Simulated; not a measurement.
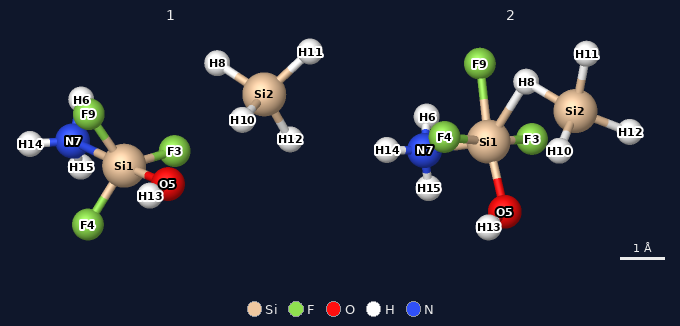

Two geometries of Si₂NH₈OF₃ (started from a transition state, displaced along its imaginary mode), drawn at one scale. One is the start of a relaxation, the other its converged end. A ball-and-stick model, seen from a free direction.

These are results of RKS PBE0-D4/def2-TZVP, not measurements. Settings: force threshold 0.005 eV/Å; at most 200 steps.

Which geometry has the lower energy?

Structure 1 is the relaxed one. The atom that moves furthest after the best rigid fit is F4 (2.57 Å). By element the largest moves are F 2.57 Å, H 1.47 Å, O 1.11 Å, Si 0.81 Å, N 0.63 Å. Some distances before and after: Si1–H8 1.796 → 3.418 Å, Si1–Si2 2.677 → 4.102 Å, Si1–N7 1.905 → 2.122 Å, Si1–F9 1.821 → 1.606 Å. Among the angles between lasting bonds that change: O5–Si1–N7 100.1° → 176.3°, O5–Si1–F9 171.9° → 100.3°, F3–Si1–F4 174.0° → 119.6°. After 55 accepted moves (61 points after the start) the energy has fallen by 185.3 kJ/mol. The largest force component goes from 1.4 to 0.0042 eV/Å. The line search rejected the trial steps at points 13, 20, 23, 36, 43, 56 of the run. The run took about 250 s of wall time on a shared GPU.

Hardware: one NVIDIA H100 GPU, with 4 threads of AMD EPYC 7R13. The host and GPU were shared, and the program was a development build.
